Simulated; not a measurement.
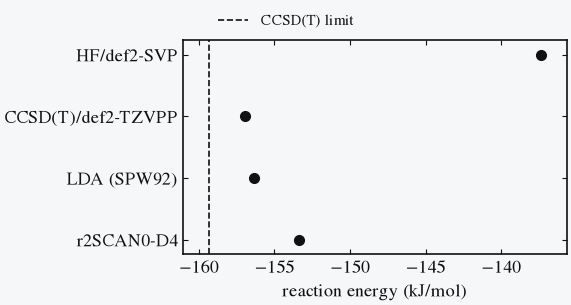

Electronic reaction energy of ZnBH₂F ([BH2][Zn][F]) + CH₃FO (OCF) → CH₃FOZn (O[CH2][Zn][F]) + BH₂F (BF) (SMILES in brackets) at several levels (functionals in def2-TZVPP unless a basis is named), isolated molecules at PBE0-D4 triple-zeta geometries, minima by their frequencies, no zero-point or thermal terms. The line is frozen-core CCSD(T) at the basis limit (MP2 extrapolated from triple and quadruple zeta, plus CCSD(T) less MP2 in a smaller set). Choice of cores on heavy atoms: Zn/Cu 3s3p. The distance of HF/def2-SVP and CCSD(T)/def2-TZVPP to the limit includes basis error.

Q: What range do the values span, the line included?

A: From −159.3 kJ/mol (CCSD(T) limit) to −137.4 kJ/mol (HF/def2-SVP).

Q: Give the values.

A:
```csv
level,kJ/mol,less CCSD(T) limit
HF/def2-SVP,−137.4,21.9
CCSD(T)/def2-TZVPP,−156.9,2.4
LDA (SPW92),−156.4,3.0
r2SCAN0-D4,−153.4,5.9
CCSD(T) limit,−159.3,0.0
```

Note: no scalar relativity up to krypton; one conformer of each flexible molecule.
